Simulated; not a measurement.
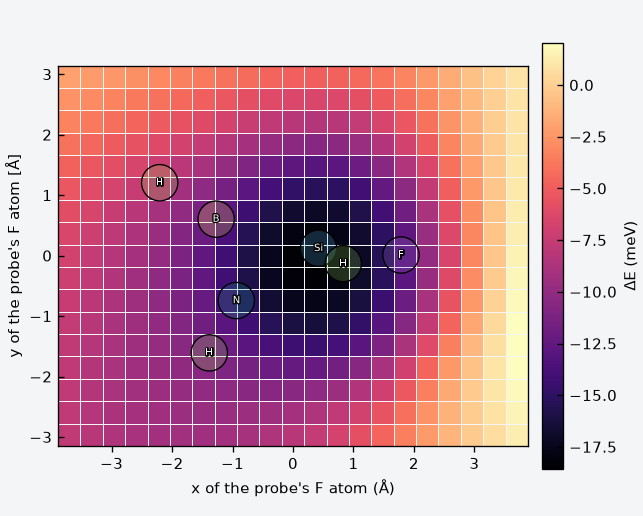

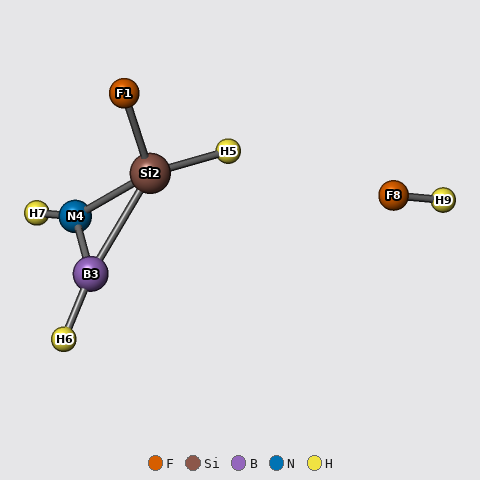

Energy landscape of BFH₃NSi (SMILES F[SiH]1BN1) with the probe HF. The probe is moved over a plane parallel to the molecule's main plane, 5.04 Å above it. First axis: x of the probe's F atom. Second axis: y of the probe's F atom. Nothing is relaxed (molecule and probe rigid, the probe upright with F nearest the plane). The grid has 21 × 17 points. Points are written as (first, second). Energies are in meV, from molecule and probe far apart, each relaxed in its own basis (no counterpoise correction). Level of theory: RHF/def2-SVP.

In the figure: one coloured cell a grid point, labelled circles for the molecule's atoms, projected on the plane. The second picture is the structure at the lowest point.

### Summarise what can be read from the map.

The lowest grid point is at (0.37 Å, 0.00 Å), −18.6 meV from molecule and probe far apart, each relaxed in its own basis (no counterpoise correction). It is the only kind of minimum in the scanned range. The highest grid point, (3.70 Å, −1.48 Å), lies 20.6 meV above the lowest. Fitted over the points near the minimum, the curvatures are about 0.0042 and 0.0049 eV/Å² along the soft and the stiff direction.

The values on the grid:

```csv
"y of the probe's F atom ↓, x of the probe's F atom →",−3.33,−2.59,−1.85,−1.11,−0.37,0.37,1.11,1.85,2.59,3.33
2.96,−2.2,−2.8,−3.4,−4.0,−4.7,−4.9,−4.4,−3.2,−1.5,0.2
2.22,−3.7,−4.6,−5.6,−6.8,−7.8,−8.3,−7.5,−5.4,−2.6,−0.1
1.48,−5.3,−6.6,−8.0,−9.9,−12.0,−13.0,−11.9,−8.6,−4.1,−0.3
0.74,−6.6,−8.2,−10.1,−12.8,−15.8,−17.1,−15.8,−11.7,−5.7,−0.5
0.00,−7.5,−9.1,−11.1,−14.2,−17.5,−18.6,−17.1,−13.1,−6.5,−0.4
−0.74,−8.1,−9.4,−11.1,−13.7,−16.6,−17.7,−16.2,−12.0,−5.6,0.1
−1.48,−8.3,−9.4,−10.5,−11.9,−13.7,−14.4,−12.8,−8.8,−3.4,0.8
−2.22,−8.4,−9.2,−9.8,−10.3,−10.5,−10.2,−8.4,−5.3,−1.7,1.0
−2.96,−8.2,−8.9,−9.3,−9.2,−8.7,−7.6,−5.8,−3.5,−1.2,0.6
```

The table holds every second grid line.

The whole map (357 points run) took 14 min on 1 thread of Arm Neoverse N1 (shared host).
